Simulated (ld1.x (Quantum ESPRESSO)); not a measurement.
**Run report: Ra, pseudopotential generation**

System: radium (Ra, Z = 88), core [Xe] 4f14 5d10, reference valence 6s2 6p6 6d0 7s1.5 7p0.5, valence charge 10.
Method: RRKJ potential, PBE, fully relativistic, made with ld1.x (Quantum ESPRESSO) 7.5.

**What the run reported**

- outcome: ended with an error
- hardware: 1 CPU thread, shared host
- wall time: 0.65 s

**What went wrong**

The generator stopped with the message “run_pseudo: Errors in PS-KS equation”. In words: the pseudo-atom solver did not find the valence states with the expected number of nodes, which is the usual sign of a ghost state. The 6s radius (0.750 bohr) lies inside the outermost all-electron node (0.857 bohr).

**Input file**
```
 &input
   title='Ra', zed=88., rel=2, dft='PBE', iswitch=3,
   config='[Rn] 6d0 7s1.5 7p0.5', rel_dist='average',
   nld=5, rlderiv=3.10, eminld=-5.0, emaxld=5.0, deld=0.02
 /
 &inputp
   pseudotype=2, tm=.false., lloc=0,
   nlcc=.true., new_core_ps=.true., rcore=0.45,
   file_pseudopw='Ra.UPF', file_wfcaegen='ae.wfc', file_wfcncgen='nc.wfc', file_beta='beta', file_chi='chi'
 /
3
6P  2  1   6.00   0.00  2.65  2.65  0.0
6D  3  2   0.00   0.00  2.85  2.85  0.0
6S  1  0   2.00   0.00  0.75  0.75  0.0
 &test
   configts(1)='6s2 6p6 6d0 7s1.5 7p0.5'
 /
```

Run as:
```bash
ld1.x < Ra.in > Ra.out
```

**The program's output**
```
     Program LD1 v.7.5
 classical turning point too close to mesh           7           1           1
 classical turning point too close to mesh           7           1          -2
     --------------------------- All-electron run ----------------------------

     Ra
     dirac relativistic calculation

     atomic number is 88.00
     dft =PBE   lsd =0 sic =0 latt =0  beta=0.20 tr2=1.0E-14
     Exchange-correlation= PBE
                           (   1   4   3   4   0   0   0)
     mesh =1287 r(mesh) =  99.25211 a.u. xmin = -7.00 dx = 0.01250
     1 Ry =  13.60569312 eV, c = 137.03599908

     n l j   nl                  e(Ry)          e(Ha)          e(eV)
     Spin orbit split results
     1 0 0.5 1S 1( 2.00)     -7645.6150     -3822.8075   -104023.8910
     2 0 0.5 2S 1( 2.00)     -1403.6048      -701.8024    -19097.0162
     2 1 0.5 2P 1( 2.00)     -1351.1429      -675.5714    -18383.2356
     2 1 1.5 2P 1( 4.00)     -1125.0109      -562.5055    -15306.5536
     3 0 0.5 3S 1( 2.00)      -348.1179      -174.0590     -4736.3853
     3 1 0.5 3P 1( 2.00)      -324.3816      -162.1908     -4413.4369
     3 1 1.5 3P 1( 4.00)      -272.9042      -136.4521     -3713.0511
     4 0 0.5 4S 1( 2.00)       -85.4224       -42.7112     -1162.2303
     4 1 0.5 4P 1( 2.00)       -74.8933       -37.4467     -1018.9755
     4 1 1.5 4P 1( 4.00)       -61.7890       -30.8945      -840.6822
     3 2 1.5 3D 1( 4.00)      -234.8415      -117.4207     -3195.1811
     3 2 2.5 3D 1( 6.00)      -224.1729      -112.0865     -3050.0283
     5 0 0.5 5S 1( 2.00)       -17.7871        -8.8935      -242.0052
     5 1 0.5 5P 1( 2.00)       -13.8781        -6.9390      -188.8205
     5 1 1.5 5P 1( 4.00)       -11.0051        -5.5026      -149.7323
     4 2 1.5 4D 1( 4.00)       -44.8816       -22.4408      -610.6452
     4 2 2.5 4D 1( 6.00)       -42.4489       -21.2244      -577.5461
     6 0 0.5 6S 1( 2.00)        -2.6040        -1.3020       -35.4295
     5 2 1.5 5D 1( 4.00)        -5.3492        -2.6746       -72.7789
     5 2 2.5 5D 1( 6.00)        -4.9415        -2.4708       -67.2332
     4 3 2.5 4F 1( 6.00)       -20.3201       -10.1601      -276.4692
     4 3 3.5 4F 1( 8.00)       -19.7153        -9.8576      -268.2401
     6 1 0.5 6P 1( 2.00)        -1.5726        -0.7863       -21.3962
     6 1 1.5 6P 1( 4.00)        -1.1579        -0.5790       -15.7543
     6 2 1.5 6D 1( 0.00)        -0.1405        -0.0702        -1.9114
     6 2 2.5 6D 1( 0.00)        -0.1219        -0.0609        -1.6582
     7 0 0.5 7S 1( 1.50)        -0.2691        -0.1345        -3.6608
     7 1 0.5 7P 1( 0.17)        -0.1189        -0.0595        -1.6181
     7 1 1.5 7P 1( 0.33)        -0.0901        -0.0451        -1.2264
     Averaged results
     1 0     1S 1( 2.00)     -7645.6150     -3822.8075   -104023.8910
     2 0     2S 1( 2.00)     -1403.6048      -701.8024    -19097.0162
     2 1     2P 1( 6.00)     -1200.3883      -600.1941    -16332.1142
     3 0     3S 1( 2.00)      -348.1179      -174.0590     -4736.3853
     3 1     3P 1( 6.00)      -290.0634      -145.0317     -3946.5130
     4 0     4S 1( 2.00)       -85.4224       -42.7112     -1162.2303
     4 1     4P 1( 6.00)       -66.1571       -33.0786      -900.1133
     3 2     3D 1(10.00)      -228.4404      -114.2202     -3108.0894
     5 0     5S 1( 2.00)       -17.7871        -8.8935      -242.0052
     5 1     5P 1( 6.00)       -11.9628        -5.9814      -162.7617
     4 2     4D 1(10.00)       -43.4220       -21.7110      -590.7858
     6 0     6S 1( 2.00)        -2.6040        -1.3020       -35.4295
     5 2     5D 1(10.00)        -5.1046        -2.5523       -69.4515
     4 3     4F 1(14.00)       -19.9745        -9.9872      -271.7669
     6 1     6P 1( 6.00)        -1.2961        -0.6481       -17.6349
     6 2     6D 1( 0.00)        -0.1293        -0.0647        -1.7595
     7 0     7S 1( 1.50)        -0.2691        -0.1345        -3.6608
     7 1     7P 1( 0.50)        -0.0997        -0.0499        -1.3570

     final scf error:  8.7E-15 reached in  34 iterations

     Etot =  -50100.481431 Ry,  -25050.240716 Ha, -681651.775668 eV

     Ekin =   60102.139182 Ry,   30051.069591 Ha,  817731.261747 eV
     Encl = -128217.390017 Ry,  -64108.695009 Ha,-1744486.461609 eV
     Eh   =   18898.152557 Ry,    9449.076279 Ha,  257122.464287 eV
     Exc  =    -883.383153 Ry,    -441.691577 Ha,  -12019.040094 eV

     normalization and overlap integrals

     s(1S/1S) =  1.000000  <r> =   0.0145  <r2> =    0.0003  r(max) =   0.0087
     s(2S/2S) =  1.000000  <r> =   0.0604  <r2> =    0.0044  r(max) =   0.0516
     s(2P/2P) =  1.000000  <r> =   0.0492  <r2> =    0.0031  r(max) =   0.0382
     s(2P/2P) =  1.000000  <r> =   0.0589  <r2> =    0.0042  r(max) =   0.0461
     s(3S/3S) =  1.000000  <r> =   0.1571  <r2> =    0.0284  r(max) =   0.1455
     s(3P/3P) =  1.000000  <r> =   0.1480  <r2> =    0.0256  r(max) =   0.1350
     s(3P/3P) =  1.000000  <r> =   0.1655  <r2> =    0.0318  r(max) =   0.1530
     s(4S/4S) =  1.000000  <r> =   0.3436  <r2> =    0.1334  r(max) =   0.3280
     s(4P/4P) =  1.000000  <r> =   0.3429  <r2> =    0.1340  r(max) =   0.3239
     s(4P/4P) =  1.000000  <r> =   0.3786  <r2> =    0.1628  r(max) =   0.3580
     s(3D/3D) =  1.000000  <r> =   0.1431  <r2> =    0.0240  r(max) =   0.1177
     s(3D/3D) =  1.000000  <r> =   0.1484  <r2> =    0.0257  r(max) =   0.1222
     s(5S/5S) =  1.000000  <r> =   0.7323  <r2> =    0.5997  r(max) =   0.6857
     s(5P/5P) =  1.000000  <r> =   0.7682  <r2> =    0.6631  r(max) =   0.7119
     s(5P/5P) =  1.000000  <r> =   0.8495  <r2> =    0.8106  r(max) =   0.7868
     s(4D/4D) =  1.000000  <r> =   0.3779  <r2> =    0.1647  r(max) =   0.3448
     s(4D/4D) =  1.000000  <r> =   0.3888  <r2> =    0.1742  r(max) =   0.3535
     s(6S/6S) =  1.000000  <r> =   1.6773  <r2> =    3.1473  r(max) =   1.5260
     s(5D/5D) =  1.000000  <r> =   0.9792  <r2> =    1.0927  r(max) =   0.8695
     s(5D/5D) =  1.000000  <r> =   1.0103  <r2> =    1.1634  r(max) =   0.8915
     s(4F/4F) =  1.000000  <r> =   0.3850  <r2> =    0.1749  r(max) =   0.3081
     s(4F/4F) =  1.000000  <r> =   0.3907  <r2> =    0.1799  r(max) =   0.3120
     s(6P/6P) =  1.000000  <r> =   1.9139  <r2> =    4.1295  r(max) =   1.6865
     s(6P/6P) =  1.000000  <r> =   2.1702  <r2> =    5.3215  r(max) =   1.8873
     s(6D/6D) =  1.000000  <r> =   4.0119  <r2> =   19.4546  r(max) =   2.8868
     s(6D/6D) =  1.000000  <r> =   4.2712  <r2> =   22.0887  r(max) =   3.0349
     s(7S/7S) =  1.000000  <r> =   4.6942  <r2> =   24.8835  r(max) =   4.0457
     s(7P/7P) =  1.000000  <r> =   6.1891  <r2> =   43.6336  r(max) =   5.1948
     s(7P/7P) =  1.000000  <r> =   7.0125  <r2> =   56.0044  r(max) =   5.8865

     ------------------------ End of All-electron run ------------------------

     --------------------- Generating NC pseudopotential ---------------------

      Generating local pot.: lloc=0, matching radius rcloc =   0.7500

      Computing core charge for nlcc:

       r > 0.45 : true rho core
      Core charge pseudized with two Bessel functions
      Integrated core pseudo-charge :  66.49

     Fully relativistic calculation: |psi|^2

     Wfc 6P LC norm =  0.99983478 SC norm =  0.00016505 missing  0.00000018

     Wfc 6P LC norm =  0.99987139 SC norm =  0.00012737 missing  0.00000124

     Wfc 6D LC norm =  0.99996234 SC norm =  0.00003730 missing  0.00000036

     Wfc 6D LC norm =  0.99996703 SC norm =  0.00002802 missing  0.00000495

      Wfc   6P  rcut= 2.645  Estimated cut-off energy=       26.12 Ry
      This function has    0 nodes for 0 < r <    2.645

      Wfc   6P  rcut= 2.645  Estimated cut-off energy=       25.77 Ry
      This function has    0 nodes for 0 < r <    2.645

      Wfc   6D  rcut= 2.851  Estimated cut-off energy=       28.23 Ry
      This function has    0 nodes for 0 < r <    2.851

      Wfc   6D  rcut= 2.851  Estimated cut-off energy=       28.15 Ry
      This function has    0 nodes for 0 < r <    2.851

       Warning: n=1, l=0 expected 0 nodes, found 1
       Setting wfc to zero for this iteration
       (This warning will only be printed once per wavefunction)

       Warning: n=3, l=1 expected 1 nodes, found 2
       Setting wfc to zero for this iteration
       (This warning will only be printed once per wavefunction)

     ------------------- End of pseudopotential generation -------------------

 classical turning point too close to mesh           7           1           1
 classical turning point too close to mesh           7           1          -2
     --------------------------- All-electron run ----------------------------

     Ra
     dirac relativistic calculation

     atomic number is 88.00
     dft =PBE   lsd =0 sic =0 latt =0  beta=0.20 tr2=1.0E-14
     Exchange-correlation= PBE
                           (   1   4   3   4   0   0   0)
     mesh =1287 r(mesh) =  99.25211 a.u. xmin = -7.00 dx = 0.01250
     1 Ry =  13.60569312 eV, c = 137.03599908

     n l j   nl                  e(Ry)          e(Ha)          e(eV)
     Spin orbit split results
     1 0 0.5 1S 1( 2.00)     -7645.6150     -3822.8075   -104023.8910
     2 0 0.5 2S 1( 2.00)     -1403.6048      -701.8024    -19097.0162
     2 1 0.5 2P 1( 2.00)     -1351.1429      -675.5714    -18383.2356
     2 1 1.5 2P 1( 4.00)     -1125.0109      -562.5055    -15306.5536
     3 0 0.5 3S 1( 2.00)      -348.1179      -174.0590     -4736.3853
     3 1 0.5 3P 1( 2.00)      -324.3816      -162.1908     -4413.4369
     3 1 1.5 3P 1( 4.00)      -272.9042      -136.4521     -3713.0511
     4 0 0.5 4S 1( 2.00)       -85.4224       -42.7112     -1162.2303
     4 1 0.5 4P 1( 2.00)       -74.8933       -37.4467     -1018.9755
     4 1 1.5 4P 1( 4.00)       -61.7890       -30.8945      -840.6822
     3 2 1.5 3D 1( 4.00)      -234.8415      -117.4207     -3195.1811
     3 2 2.5 3D 1( 6.00)      -224.1729      -112.0865     -3050.0283
     5 0 0.5 5S 1( 2.00)       -17.7871        -8.8935      -242.0052
     5 1 0.5 5P 1( 2.00)       -13.8781        -6.9390      -188.8205
     5 1 1.5 5P 1( 4.00)       -11.0051        -5.5026      -149.7323
     4 2 1.5 4D 1( 4.00)       -44.8816       -22.4408      -610.6452
     4 2 2.5 4D 1( 6.00)       -42.4489       -21.2244      -577.5461
     6 0 0.5 6S 1( 2.00)        -2.6040        -1.3020       -35.4295
     5 2 1.5 5D 1( 4.00)        -5.3492        -2.6746       -72.7789
     5 2 2.5 5D 1( 6.00)        -4.9415        -2.4708       -67.2332
     4 3 2.5 4F 1( 6.00)       -20.3201       -10.1601      -276.4692
     4 3 3.5 4F 1( 8.00)       -19.7153        -9.8576      -268.2401
     6 1 0.5 6P 1( 2.00)        -1.5726        -0.7863       -21.3962
     6 1 1.5 6P 1( 4.00)        -1.1579        -0.5790       -15.7543
     6 2 1.5 6D 1( 0.00)        -0.1405        -0.0702        -1.9114
     6 2 2.5 6D 1( 0.00)        -0.1219        -0.0609        -1.6582
     7 0 0.5 7S 1( 1.50)        -0.2691        -0.1345        -3.6608
     7 1 0.5 7P 1( 0.17)        -0.1189        -0.0595        -1.6181
     7 1 1.5 7P 1( 0.33)        -0.0901        -0.0451        -1.2264
     Averaged results
     1 0     1S 1( 2.00)     -7645.6150     -3822.8075   -104023.8910
     2 0     2S 1( 2.00)     -1403.6048      -701.8024    -19097.0162
     2 1     2P 1( 6.00)     -1200.3883      -600.1941    -16332.1142
     3 0     3S 1( 2.00)      -348.1179      -174.0590     -4736.3853
     3 1     3P 1( 6.00)      -290.0634      -145.0317     -3946.5130
     4 0     4S 1( 2.00)       -85.4224       -42.7112     -1162.2303
     4 1     4P 1( 6.00)       -66.1571       -33.0786      -900.1133
     3 2     3D 1(10.00)      -228.4404      -114.2202     -3108.0894
     5 0     5S 1( 2.00)       -17.7871        -8.8935      -242.0052
     5 1     5P 1( 6.00)       -11.9628        -5.9814      -162.7617
     4 2     4D 1(10.00)       -43.4220       -21.7110      -590.7858
     6 0     6S 1( 2.00)        -2.6040        -1.3020       -35.4295
     5 2     5D 1(10.00)        -5.1046        -2.5523       -69.4515
     4 3     4F 1(14.00)       -19.9745        -9.9872      -271.7669
     6 1     6P 1( 6.00)        -1.2961        -0.6481       -17.6349
     6 2     6D 1( 0.00)        -0.1293        -0.0647        -1.7595
     7 0     7S 1( 1.50)        -0.2691        -0.1345        -3.6608
     7 1     7P 1( 0.50)        -0.0997        -0.0499        -1.3570

     final scf error:  8.7E-15 reached in  34 iterations

     Etot =  -50100.481431 Ry,  -25050.240716 Ha, -681651.775668 eV

     Ekin =   60102.139182 Ry,   30051.069591 Ha,  817731.261747 eV
     Encl = -128217.390017 Ry,  -64108.695009 Ha,-1744486.461609 eV
     Eh   =   18898.152557 Ry,    9449.076279 Ha,  257122.464287 eV
     Exc  =    -883.383153 Ry,    -441.691577 Ha,  -12019.040094 eV

     normalization and overlap integrals

     s(1S/1S) =  1.000000  <r> =   0.0145  <r2> =    0.0003  r(max) =   0.0087
     s(2S/2S) =  1.000000  <r> =   0.0604  <r2> =    0.0044  r(max) =   0.0516
     s(2P/2P) =  1.000000  <r> =   0.0492  <r2> =    0.0031  r(max) =   0.0382
     s(2P/2P) =  1.000000  <r> =   0.0589  <r2> =    0.0042  r(max) =   0.0461
     s(3S/3S) =  1.000000  <r> =   0.1571  <r2> =    0.0284  r(max) =   0.1455
     s(3P/3P) =  1.000000  <r> =   0.1480  <r2> =    0.0256  r(max) =   0.1350
     s(3P/3P) =  1.000000  <r> =   0.1655  <r2> =    0.0318  r(max) =   0.1530
     s(4S/4S) =  1.000000  <r> =   0.3436  <r2> =    0.1334  r(max) =   0.3280
     s(4P/4P) =  1.000000  <r> =   0.3429  <r2> =    0.1340  r(max) =   0.3239
     s(4P/4P) =  1.000000  <r> =   0.3786  <r2> =    0.1628  r(max) =   0.3580
     s(3D/3D) =  1.000000  <r> =   0.1431  <r2> =    0.0240  r(max) =   0.1177
     s(3D/3D) =  1.000000  <r> =   0.1484  <r2> =    0.0257  r(max) =   0.1222
     s(5S/5S) =  1.000000  <r> =   0.7323  <r2> =    0.5997  r(max) =   0.6857
     s(5P/5P) =  1.000000  <r> =   0.7682  <r2> =    0.6631  r(max) =   0.7119
     s(5P/5P) =  1.000000  <r> =   0.8495  <r2> =    0.8106  r(max) =   0.7868
     s(4D/4D) =  1.000000  <r> =   0.3779  <r2> =    0.1647  r(max) =   0.3448
     s(4D/4D) =  1.000000  <r> =   0.3888  <r2> =    0.1742  r(max) =   0.3535
     s(6S/6S) =  1.000000  <r> =   1.6773  <r2> =    3.1473  r(max) =   1.5260
     s(5D/5D) =  1.000000  <r> =   0.9792  <r2> =    1.0927  r(max) =   0.8695
     s(5D/5D) =  1.000000  <r> =   1.0103  <r2> =    1.1634  r(max) =   0.8915
     s(4F/4F) =  1.000000  <r> =   0.3850  <r2> =    0.1749  r(max) =   0.3081
     s(4F/4F) =  1.000000  <r> =   0.3907  <r2> =    0.1799  r(max) =   0.3120
     s(6P/6P) =  1.000000  <r> =   1.9139  <r2> =    4.1295  r(max) =   1.6865
     s(6P/6P) =  1.000000  <r> =   2.1702  <r2> =    5.3215  r(max) =   1.8873
     s(6D/6D) =  1.000000  <r> =   4.0119  <r2> =   19.4546  r(max) =   2.8868
     s(6D/6D) =  1.000000  <r> =   4.2712  <r2> =   22.0887  r(max) =   3.0349
     s(7S/7S) =  1.000000  <r> =   4.6942  <r2> =   24.8835  r(max) =   4.0457
     s(7P/7P) =  1.000000  <r> =   6.1891  <r2> =   43.6336  r(max) =   5.1948
     s(7P/7P) =  1.000000  <r> =   7.0125  <r2> =   56.0044  r(max) =   5.8865

     ------------------------ End of All-electron run ------------------------

     Computing logarithmic derivative in   3.09235
     Message from routine compute phi:
     negative determinant

      ld=  -0.611787 f2ae  0.883852 faenor  0.635581
     Message from routine compute phi:
     negative determinant

      ld=  -0.097880 f2ae -0.097958 faenor  0.489751
     Message from routine compute phi:
     negative determinant

      ld=  -0.066551 f2ae  0.034898 faenor  0.473830

 %%%%%%%%%%%%%%%%%%%%%%%%%%%%%%%%%%%%%%%%%%%%%%%%%%%%%%%%%%%%%%%%%%%%%%%%%%%%%%
     Error in routine run_pseudo (1):
     Errors in PS-KS equation
 %%%%%%%%%%%%%%%%%%%%%%%%%%%%%%%%%%%%%%%%%%%%%%%%%%%%%%%%%%%%%%%%%%%%%%%%%%%%%%

     stopping ...
```

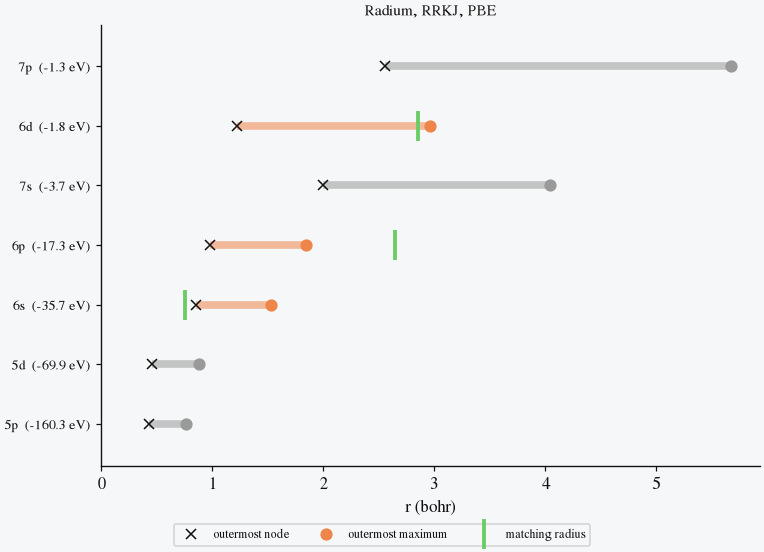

Figure 1. Outer shells of the all-electron reference atom: each bar runs from the outermost node (or the nucleus) to the outermost maximum of u(r); the tick is the radius chosen for the pseudo-wave. Shells without a tick have no pseudo-wave of their own. Levels, nodes and maxima are from ld1.x, scalar-relativistic.

- Radii against the shells: 6s: 0.75 bohr, inside the outermost node; 6p: 2.65 bohr, outside the maximum; 6d: 2.85 bohr, between node and maximum.
